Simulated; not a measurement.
InH3: geometry relaxation

System: InH3.
Method: RKS PBE0-D4/def2-TZVPD.

Figures and captions count atoms from 1; the log counts them from 0 in places.

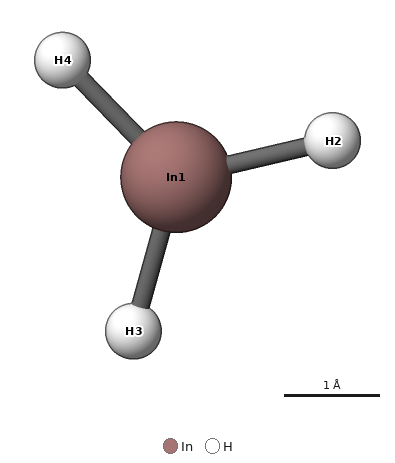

Fig. 1: The starting structure (ball-and-stick view, seen at a tilt; atoms are numbered from 1 in the order of the input). Sticks mark near contacts. Bond lengths as drawn: H–In 1.72 Å.

## Input
```yaml
crystal:
  periodic: [false, false, false]
  atoms:
    - { symbol: In, position_ang: [0.00064, -0.00074, -0.00054] }
    - { symbol: H, position_ang: [1.71893, -0.02779, 0.01351] }
    - { symbol: H, position_ang: [-0.83451, 1.5014, -0.01778] }
    - { symbol: H, position_ang: [-0.88506, -1.47288, 0.00481] }
basis:
  gaussian: { orbitals: def2-TZVPD }
hamiltonian:
  xc: pbe0
  dispersion: d4
output:
  forces: true
relax:
  f_tol: 0.003
  max_steps: 120
```

Launch command:
```bash
dft run input.yaml --threads 1 --pin off --max-ram 2560MiB --backend cpu --events-out ev --progress --plain --runs-dir out
```

## The program's output
```
The last accepted step is kept in [file] (removed where the run ends without a failure and the disk answers)
Engine: dft, x86_64-unknown-linux-gnu
Functional definition: PBE0
  parameter a = 0.25
  parameter kappa = 0.804
  parameter beta = 0.06672455060314922
  exchange = (1 - a)*pbe_x(kappa = kappa, mu = beta*pi^2/3) + a*exact_x
  correlation = pbe_c(beta = beta)
666 factors; their error is unknown
mean field evaluation 1: about -5220.8943 eV, gradient 1.4e1 eV
mean field evaluation 2: about -5221.2702 eV, gradient 9.2e0 eV
mean field evaluation 4: about -5221.4248 eV, gradient 1.3e-1 eV
mean field evaluation 8: about -5221.4650 eV, gradient 1.8e-1 eV
mean field -5221.46502009 eV, -191.8853002522 hartree, gradient 9.1e-6 eV, S^2 0.000000; 0 other end points of the search recorded, 0 dependent functions left out
the calculation of the forces begins
reference -5221.46506198 eV, -191.8853017916 hartree; 12, 12 occupied and 71, 71 virtual orbitals, 666 factors
relax step   1: F+E_penalty+E_count = -5221.49528477 eV  Δ(F+E_penalty+E_count) = +0.000e0 eV  max|allowed force component| = 7.420e-2 eV/Å  Δτ_max = 0.0000 Å  (25 SCF iters, accepted)
these checks for a lower state are left out or cut short: starts, cluster_reference, orbital_swaps, neighbouring_geometries, increment
666 factors; their error is unknown
mean field evaluation 16: about -5221.4249 eV, gradient 9.6e-1 eV
mean field -5221.46565274 eV, -191.8853235016 hartree, gradient 4.1e-6 eV, S^2 0.000000; 0 other end points of the search recorded, 0 dependent functions left out
the calculation of the forces begins
reference -5221.46569467 eV, -191.8853250424 hartree; 12, 12 occupied and 71, 71 virtual orbitals, 666 factors
relax step   2: F+E_penalty+E_count = -5221.49585217 eV  Δ(F+E_penalty+E_count) = -5.674e-4 eV  max|allowed force component| = 3.173e-2 eV/Å  Δτ_max = 0.0100 Å  (30 SCF iters, accepted)
these checks for a lower state are left out or cut short: starts, cluster_reference, orbital_swaps, neighbouring_geometries, increment
666 factors; their error is unknown
mean field -5221.46577910 eV, -191.8853281455 hartree, gradient 4.1e-6 eV, S^2 0.000000; 0 other end points of the search recorded, 0 dependent functions left out
the calculation of the forces begins
reference -5221.46582102 eV, -191.8853296858 hartree; 12, 12 occupied and 71, 71 virtual orbitals, 666 factors
relax step   3: F+E_penalty+E_count = -5221.49599886 eV  Δ(F+E_penalty+E_count) = -1.467e-4 eV  max|allowed force component| = 9.979e-4 eV/Å  Δτ_max = 0.0033 Å  (29 SCF iters, accepted)
666 factors; their error is unknown
mean field evaluation 32: about -5220.8955 eV, gradient 1.4e1 eV
```

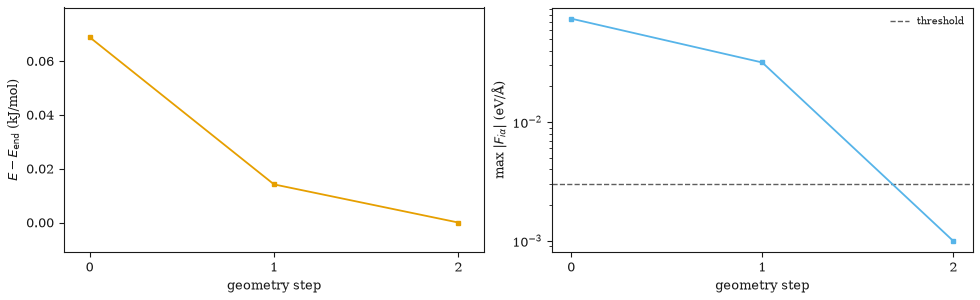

Fig. 2: Progress of the relaxation, step by step (the first geometry is step 0 here and step 1 in the log). The largest moves after the best rigid fit, 0.007 Å, are those of H3 and H4. By element the largest moves are H 0.007 Å, In 0.001 Å. Among the contacts that change: In1–H2 1.719 → 1.725 Å. Over 2 geometry steps the energy falls by 0.07 kJ/mol. The largest force component goes from 0.074 to 0.001 eV/Å. (Atoms are counted from 1 in the order of the input.)

```
mean field -5221.46577910 eV, -191.8853281455 hartree, gradient 9.7e-6 eV, S^2 0.000000; 1 other end points of the search recorded, 0 dependent functions left out
the calculation of the forces begins
reference -5221.46582102 eV, -191.8853296858 hartree; 12, 12 occupied and 71, 71 virtual orbitals, 666 factors
Total energy: -5221.49604078 eV, -191.8864402415 hartree
Atom 0 at     0.000058    -0.000019    -0.000176 Å, force    -0.000032     0.000256     0.000998 eV/Å
Atom 1 at     1.724366    -0.028652     0.013433 Å, force    -0.000005    -0.000029    -0.000333 eV/Å
Atom 2 at    -0.837299     1.507552    -0.017973 Å, force     0.000074     0.000254    -0.000335 eV/Å
Atom 3 at    -0.887125    -1.478890     0.004716 Å, force    -0.000037    -0.000482    -0.000330 eV/Å
Dipole moment:     0.000069    -0.000024    -0.000175 e Å
```

## Trajectory as extended XYZ (Å, eV, eV/Å), 3 frames, from step=1 to step=3
```
4
Properties=species:S:1:pos:R:3:forces:R:3 step=1 energy=-5221.49528
In    0.0006   -0.0007   -0.0005    0.0003   0.0087   0.0030
H     1.7189   -0.0278    0.0135    0.0742  -0.0030  -0.0004
H    -0.8345    1.5014   -0.0178   -0.0351   0.0659  -0.0018
H    -0.8851   -1.4729    0.0048   -0.0394  -0.0717  -0.0008
4
Properties=species:S:1:pos:R:3:forces:R:3 step=2 energy=-5221.49585
In   -0.0003    0.0002    0.0006   -0.0022  -0.0012  -0.0032
H     1.7266   -0.0290    0.0132   -0.0312   0.0012   0.0008
H    -0.8384    1.5107   -0.0182    0.0163  -0.0317   0.0014
H    -0.8879   -1.4819    0.0045    0.0170   0.0317   0.0009
4
Properties=species:S:1:pos:R:3:forces:R:3 step=3 energy=-5221.49600
In    0.0001    0.0000   -0.0002    0.0000   0.0003   0.0010
H     1.7244   -0.0287    0.0134    0.0000   0.0000  -0.0003
H    -0.8373    1.5076   -0.0180    0.0001   0.0003  -0.0003
H    -0.8871   -1.4789    0.0047    0.0000  -0.0005  -0.0003
```

## Summary

```tsv
quantity	value
outcome	converged
total energy	−5221.4960 eV
mean-field energy	−5221.4658 eV
largest force (length of the vector) at the end	0.001 eV/Å
hardware	1 thread of Intel Xeon (Sapphire Rapids), 64 GiB of memory available, shared host
wall time	4.3 s
peak memory	0.15 GiB
```
